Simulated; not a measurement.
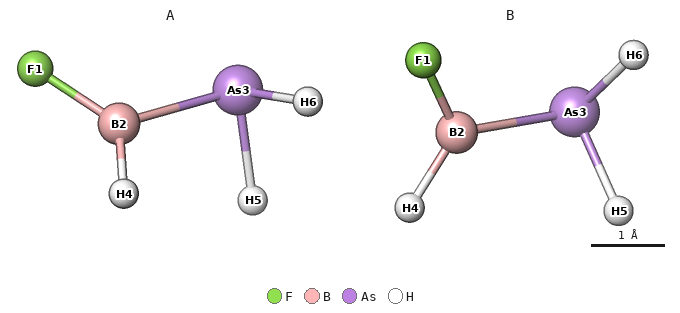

Two geometries of BAsH3F (coarse preliminary run), drawn at one scale. One is the start of a relaxation, the other its converged end. Style: ball-and-stick. Shown at a tilt.

These are results of RKS PBE-D4/def2-SVP, not measurements. Settings: force threshold 0.03 eV/Å; at most 200 steps.

### Which one is relaxed?

Structure B is the relaxed one. The start comes from a force field. The largest move after the best rigid fit is that of H4, 1.10 Å. Largest moves by element: H 1.10 Å, F 1.04 Å, As 0.36 Å, B 0.14 Å. Near-neighbour distances that change, for instance: As3–H5 1.595 → 1.534 Å, F1–B2 1.384 → 1.331 Å, As3–H6 1.578 → 1.535 Å, B2–H4 1.189 → 1.221 Å. Bond angles that change, for instance: F1–B2–H4 122.4° → 117.5°, As3–B2–H4 117.2° → 121.8°, B2–As3–H6 92.7° → 95.2°. Among other motions, groups turn about B2–As3 by about 90°. After 17 accepted moves (18 points after the start) the energy has fallen by 33.4 kJ/mol. Largest force component: 1.9 eV/Å at the start, 0.014 eV/Å at the end. The line search rejected the trial step at point 17 of the run, counted from 0.

Run time: the run behind this (6 atoms in its input) took 16 s of wall time on 2 threads of Arm Neoverse V2. The command was `dft run in.yaml --threads 2 --pin off --events-out ev --progress --plain --max-ram 4352MiB`. The host was shared with other jobs. The program was a development build.
